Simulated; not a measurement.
# ClHOSi: the cost of one run

Method: PBE0-D4/def2-TZVP structures, single points in def2-TZVPP, no counterpoise correction; program: unnamed code, Gaussian basis.

Levels: SPW92, PBE-D4, BLYP-D4, r2SCAN-D4, B97M-V, PBE0-D4, B3LYP-D4, r2SCAN0-D4, BHLYP-D4, CAM-B3LYP-D4, wB97X-V, wB97M-V, B2PLYP, PBE-QIDH, RPA on PBE, Hartree-Fock, MP2, CCSD, CCSD(T).

Correlated methods freeze the cores. B3LYP uses VWN-RPA correlation. B2PLYP carries no dispersion term here.

56 further runs of the same task are left out: 56 set aside as unsound or not needed. Runs told in other sessions of the task aren't counted.

## (1) The starting structure

The complex: 11 atoms, charge 0, spin multiplicity 1.

Atoms are counted from 1 here; the program's logs count them from 0.

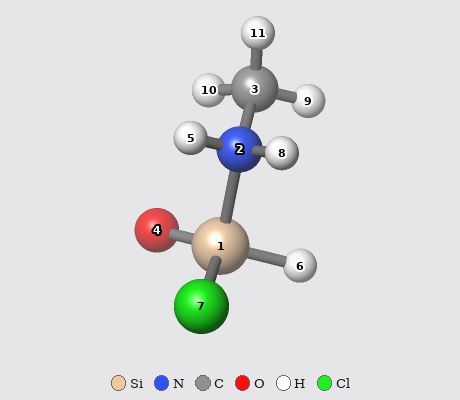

Start geometry, drawn with silicon light orange, nitrogen blue, carbon grey, oxygen red, hydrogen white, chlorine green; atoms are numbered from 1 in the order of the file.

Coordinates:

```
atom     x (Å)     y (Å)     z (Å)
 Si1  -0.88844   0.43997   1.12430
  N2   0.45498   0.38288  -0.26280
  C3   0.44650  -0.91478  -0.96933
  O4  -2.19542   0.06559   0.43305
  H5   0.19142   1.13027  -0.90259
  H6  -0.20462  -0.40220   2.14003
 Cl7  -0.48177   2.38907   1.72353
  H8   1.37976   0.61213   0.09379
  H9   0.76738  -1.69211  -0.27682
 H10  -0.58075  -1.11509  -1.26982
 H11   1.11078  -0.89572  -1.83333
```

Its parts: ClHOSi holds atoms 1, 4, 6, 7; CH5N holds atoms 2, 3, 5, 8, 9, 10, 11. Each part counts its atoms afresh in its own runs.

## (2) Relaxing ClHOSi alone

relax-a/in.yaml

```yaml
crystal:
  periodic: [false, false, false]
  atoms:
    - {symbol: Si, position_ang: [-0.888439, 0.439966, 1.124300]}
    - {symbol: O, position_ang: [-2.195423, 0.065593, 0.433048]}
    - {symbol: H, position_ang: [-0.204624, -0.402204, 2.140034]}
    - {symbol: Cl, position_ang: [-0.481774, 2.389066, 1.723526]}
basis:
  gaussian: {orbitals: def2-TZVP}
hamiltonian: {xc: pbe0, dispersion: d4}
relax: {f_tol: 0.005, max_steps: 200}
```

On the command line:

```
> dft run in.yaml --threads 8 --pin off --events-out ev --progress --plain --max-ram 19148MiB
```

**Question.** How long does this run take on 8 threads of Arm Neoverse V2, shared host?

About 3.6 s.
